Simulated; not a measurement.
```
CELL_PARAMETERS angstrom
6.54370 0.00000 0.00000
-3.27185 5.66701 0.00000
0.00000 0.00000 18.35000
ATOMIC_POSITIONS crystal
Zn 0.16667 0.33333 0.21798
Zn 0.16667 0.83333 0.21798
Zn 0.66667 0.33333 0.21798
Zn 0.66667 0.83333 0.21798
O 0.33333 0.16667 0.21798
O 0.33333 0.66667 0.21798
O 0.83333 0.16667 0.21798
O 0.83333 0.66667 0.21798
O 0.25000 0.50000 0.39237
C 0.25000 0.50000 0.45504
```

A point of a scan over the structure, not its minimum; not relaxed (largest force 1.6 eV/Å); PAW files of the earlier set (soft_1).

Theory: DFT PBE+D3(BJ), scalar-relativistic, plane waves, PAW.

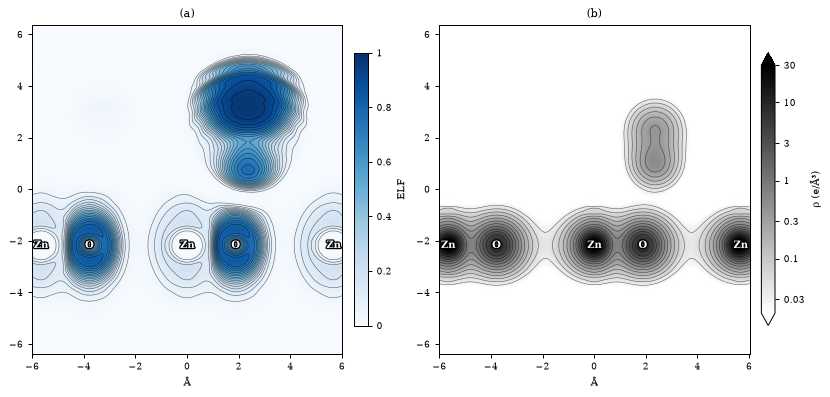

Zn₄CO₅ (slab). (a) electron localisation function; (b) valence pseudo-density on the (110) plane of the calculation cell, a cut from vacuum to vacuum.

### Describe what can be read from this map.

The section cuts through Zn and O sites.
Atoms just off the plane (O, 0.8 Å away and C, 0.8 Å away) can leave unmarked features too.
Zn–O (1.89 Å): the density is about 0.72 e/Å³ at the midpoint; the ELF peaks at about 0.80 in the valence shell of O, 0.6 Å from its nucleus, and is about 0.25 at the midpoint; no localised pair shows between them.
The density dies away to nearly zero in the vacuum.
The ELF also peaks beside O, away from the bonds: lone-pair regions.

### Does the calculation give a band gap?

It is gapped, with a Kohn–Sham gap of 1.7 eV on the k-point mesh (the band edges may lie off the mesh, which would make the gap smaller).

Time and hardware: the PBE+D3(BJ) single point behind this (10 atoms in its input) took 66 s (wall time) on one thread of Arm Neoverse V2, with a peak memory of 0.8 GiB. The command was `dft run input.yaml --threads 1 --pin off --max-ram 3072MiB --backend cpu --events-out ev --progress --plain --runs-dir out`. The host was shared with other jobs. The program was a development build.
